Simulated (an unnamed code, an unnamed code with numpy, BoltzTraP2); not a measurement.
# Cs3SeI (invented, antiperovskite type): Seebeck coefficient, 300 K against p-type doping, fitted and tested on a withheld row

System: Cs3SeI (invented, antiperovskite type), 1 I, 1 Se and 3 Cs in the cell, space group Pm-3m. Cell as run: a = 6.621, b = 6.621, c = 6.621 Å, angles 90.0, 90.0, 90.0°, 5 atoms. From the study “Cs3SeI (invented, antiperovskite type): band edges, effective masses and transport”.

Method: DFT LDA, scalar-relativistic, plane waves, PAW (unnamed code). Settings shared by all rows: cutoff 420 eV. The valence top is 3-fold degenerate, so holes have several branches whose masses depend on direction. Spin–orbit coupling, left out here, would split a branch off, which lowers the hole density of states and the p-type Seebeck coefficient. At 300 K and 1e18 cm⁻³ the holes give a Lorenz number of 2.14e-8 V²/K², against 1.86e-8 for one parabolic band: non-parabolic or further bands raise it, and so does an edge that the interpolation resolves poorly, so the value is rough. Semilocal functionals usually give gaps that are too small, and light masses that are too light along with them. Spin–orbit coupling is left out, which can shift and split bands of the heavier elements.

Boltzmann transport in rigid bands with a constant relaxation time, without phonon drag. Mean of the diagonal.

The table, with one value held back:

```tsv
p-type doping (cm⁻³)	Seebeck coefficient, 300 K (μV/K)
1.000e17	?
1.000e18	638.8
3.000e18	544.2
1.000e19	440.9
3.000e19	347.5
1.000e20	248.5
3.000e20	169.1
1.000e21	102.6
```

What Seebeck coefficient, 300 K should the row at p-type doping = 1.000e17 cm⁻³ hold? Fit a suitable law to the other rows.

**Law.** For a non-degenerate semiconductor the Seebeck coefficient moves by (k/e) ln 10 = 198 μV/K for each decade of carriers, a straight line in log10 n. Only rows with |S| over 200 μV/K (a picked bound, near the onset of degeneracy) and past any maximum of |S| are used. In symbols, S = c0 + c1 log10 n, with Seebeck coefficient, 300 K in μV/K.

**Fit.** Least squares on 5 rows: the means are 18.9908 for log10 n and 443.98 for the value; the sums about the means are Sxx = 2.50063 and Sxy = -488.736. So c1 = Sxy/Sxx = -195.445 and c0 = 443.98 − c1 × 18.9908 = 4155.63.

```tsv
p-type doping (cm⁻³)	log10 n	computed	fit	computed − fit
1.000e18	18	638.8	637.62	1.18
3.000e18	18.477	544.2	544.39	-0.19
1.000e19	19	440.9	442.18	-1.28
3.000e19	19.477	347.5	348.95	-1.45
1.000e20	20	248.5	246.73	1.77
```

The slope is -195 μV/K a decade, 99 % of the non-degenerate 198.

**Prediction.** At p-type doping = 1.000e17 cm⁻³, log10 n = 17, so the law predicts 833.07 μV/K. The computed value is 837.2 μV/K, 4.13 above the prediction (0.5 % of it). The row lies beyond the fitted rows, so this is an extrapolation. The miss is 3.2 times the rms residual of the fit, 1.29.

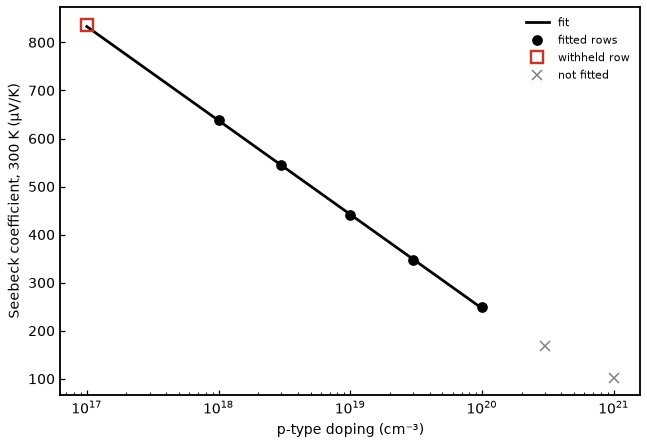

The rows, the fitted law and the withheld row.

Measured cost of this study's runs, whether or not they are used above (unnamed code, LDA, Cs3SeI, 5 atoms, k-mesh 4×4×4, cutoff 420 eV), all on 4 threads of Intel Xeon Platinum 8259CL at 2.50GHz (Skylake/Cascade Lake), shared host:

| run | dense mesh | runs | wall time |
| --- | --- | --- | --- |
| SCF | – | 1 | 2.9 s |
| cell relaxation | – | 3 | 4.3 to 20 s each |
| SCF, dense-mesh levels and bands, from a saved state | 8×8×8 | 1 | 8.1 s |
| SCF and states at listed k-points, from a saved state | – | 1 | 13 s |

[Launcher and loader lines and one remark on files are left out of these logs.]

[Logs are printed without paths, hosts, clocks, repeated set-up lines and the standing remarks that a program may print on its own settings, such as how far it seeks lower states.]

[Hosts, paths, dates, database ids (printed as entryN), source tags and the programs' standing remarks are cut or masked in the printed files.]
